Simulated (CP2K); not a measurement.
# The B K edge of borylethylene in the gas phase

The B K edge of one free molecule of borylethylene (C₂H₅B), computed by linear-response time-dependent DFT in CP2K (PBE with 45 % exact exchange, aug-cc-pVDZ basis) at a relaxed geometry; the core level is corrected by the GW2X method. Each line is drawn as a Gaussian of 0.6 eV full width. The dashed line marks the ionisation threshold.

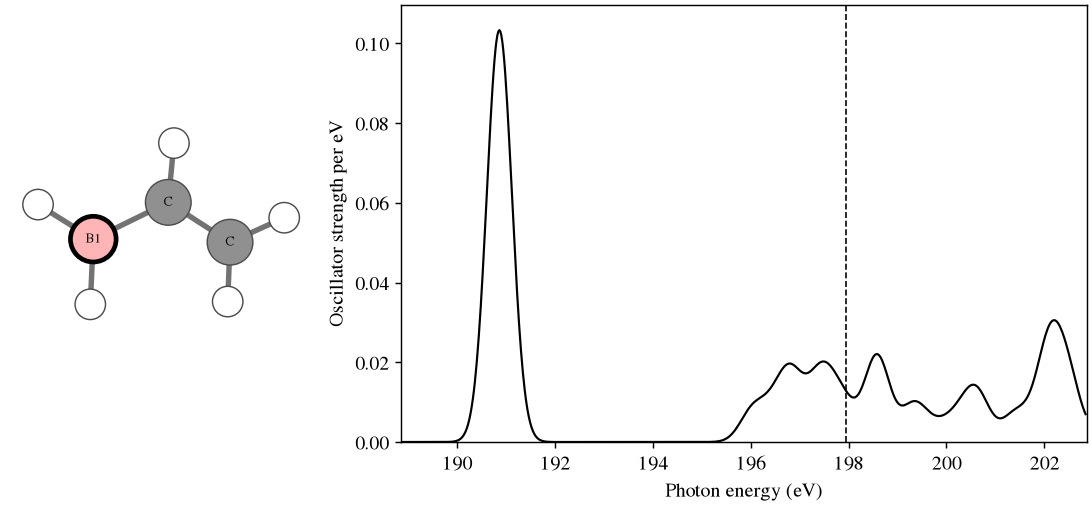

The first maximum lies at 190.9 eV, 7.1 eV below the threshold at 197.9 eV. Measured lines are widened by vibrations, which aren't included, and lines and thresholds may lie up to about 3 eV away. Above the threshold the continuum is cut into single lines by the finite basis, so their positions mean little.

Measured cost: 16 s on 2 threads of AMD EPYC 7B13 (Zen 3), shared host (CP2K, core-level spectrum, PBEh(45%), all-electron, C2H5B, 8 atoms, basis aug-cc-pVDZ).
